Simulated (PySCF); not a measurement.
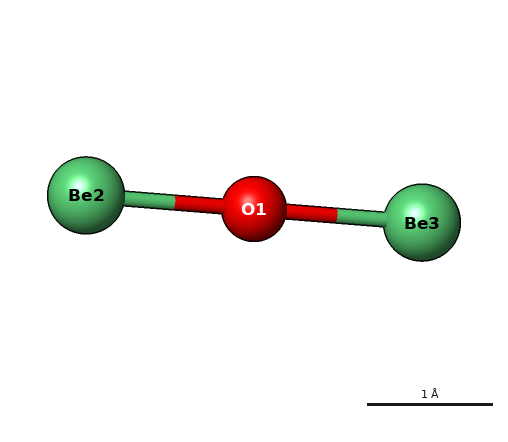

State: neutral, triplet. The geometry was computed by an optimisation with PBE0/def2-TZVP.

List the bonds and their lengths.

```tsv
bond	length (Å)
O1–Be2	1.406
O1–Be3	1.406
```

The spin state was imposed, and no run here compares it with a lower spin, which may lie lower.

Cost: the calculation behind this (3 atoms in its input) needed 24 s on 2 threads (processor not recorded).
